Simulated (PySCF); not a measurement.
Ge3H9N

```xyz
13

N     0.2100    1.9806    0.5823
Ge   -0.0865    0.4445   -0.3696
Ge    1.8478   -1.0083   -0.4650
Ge   -2.1142   -0.4943    0.4857
H     1.0573    2.4841    0.3540
H     0.1727    1.8886    1.5890
H    -0.3062    0.9934   -1.7751
H     3.0696   -0.3105   -1.0007
H     2.2980   -1.5264    0.8759
H     1.7136   -2.2420   -1.3081
H    -2.0028   -0.9453    1.9168
H    -2.5857   -1.7133   -0.2526
H    -3.2780    0.4494    0.4712
```

Geometry: GFN2-xTB.

Level of theory: wB97X-D/def2-SVPD, SCF density, gas phase (PySCF 2.14.0).

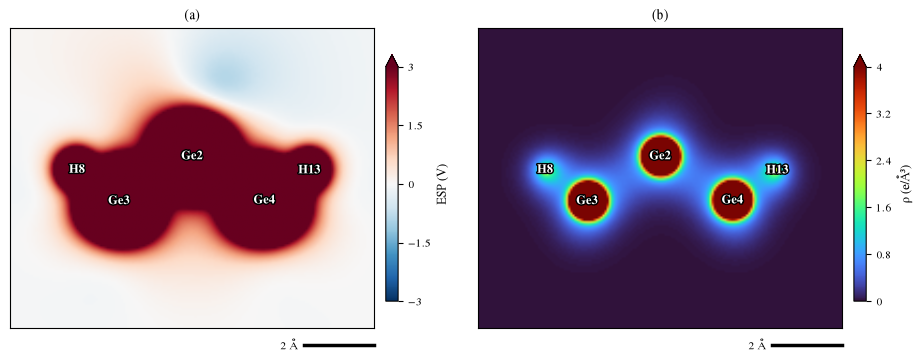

Figure 1. (a) molecular electrostatic potential; (b) total electron density on the plane of atoms Ge3, Ge2 and Ge4.

> Describe what can be read from this map.

- The section cuts through Ge and H sites.
- Ge–Ge (2.39 Å): ρ is about 0.61 e/Å³ halfway.
- Ge–H (1.50 Å): ρ is about 1.1 e/Å³ halfway.
- In this plane, outside the dense part of the molecule, the potential is most negative (−0.9 V) near N1, which lies off the plane.

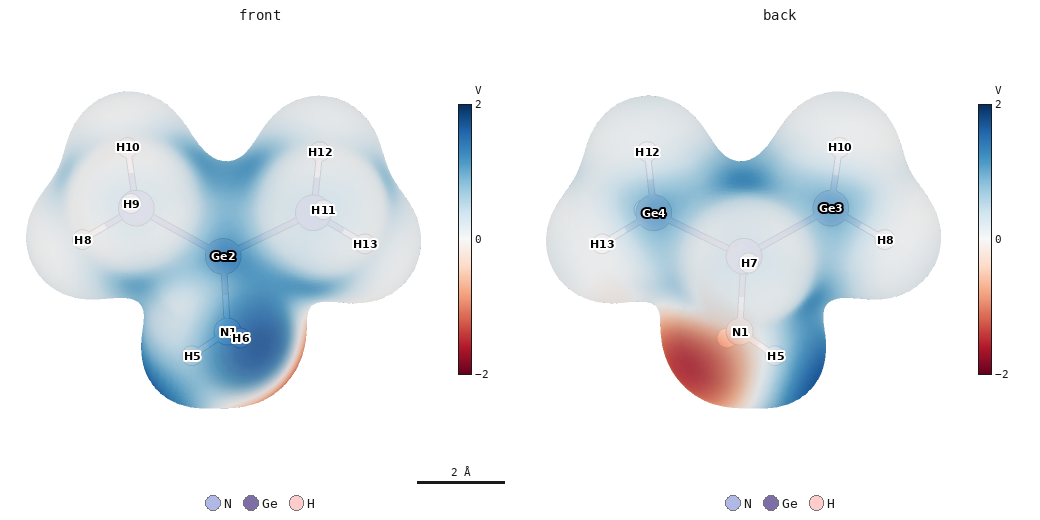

Figure 2. The molecular electrostatic potential painted on the density surface at 0.002 e/bohr³, seen from the front and from behind; the colour scale runs from red (negative) to blue (positive).

> Where is the surface potential most negative and most positive?

The most negative region (about −1.4 V, or −32 kcal/mol for a unit charge) lies over N1, the most positive (about +1.6 V, or +37 kcal/mol for a unit charge) over H5 and H6. N1 is a likely acceptor of a hydrogen bond.

Time and hardware: the TDDFT wB97X-D/def2-SVPD run behind this (13 atoms in its input) took 1.7 min (wall time) on one thread of Arm Neoverse N1, with a peak memory of 0.97 GiB. The host was shared with other jobs.
